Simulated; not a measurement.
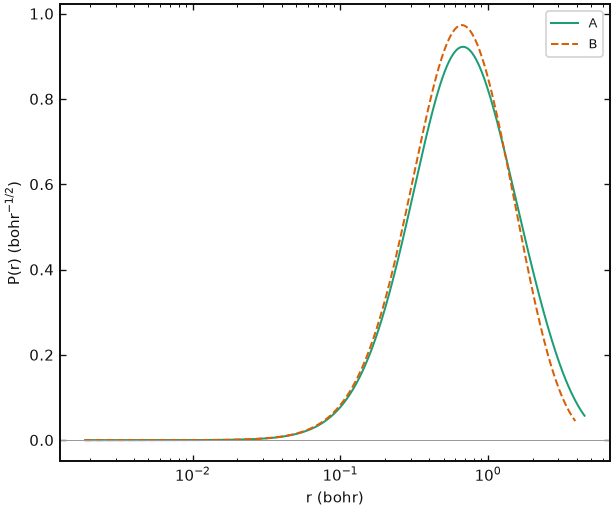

Two charge states of cobalt were computed: Co²⁺ in [Ar] 3d7 (3d: 4 up, 3 down); Co⁺ in [Ar] 3d8 (both spins equally filled). Method: non-relativistic Kohn-Sham, PBEsol, spin-polarised, spherical densities, point nucleus; computed with the in-house radial solver.

The plot shows P(r) = r R(r) of the 3d up orbital in both runs.

Assign A and B.

A is Co⁺ in [Ar] 3d8 (both spins equally filled) (⟨r⟩ = 1.13 bohr, eigenvalue −12.3 eV); B is Co²⁺ in [Ar] 3d7 (3d: 4 up, 3 down) (⟨r⟩ = 1.01 bohr, eigenvalue −27.7 eV). Fewer electrons screen less, so the orbital shrinks.

Timing: of two timed runs behind this, the shorter took 0.12 s of wall time and the longer 3.4 s, on one thread (processor not recorded).
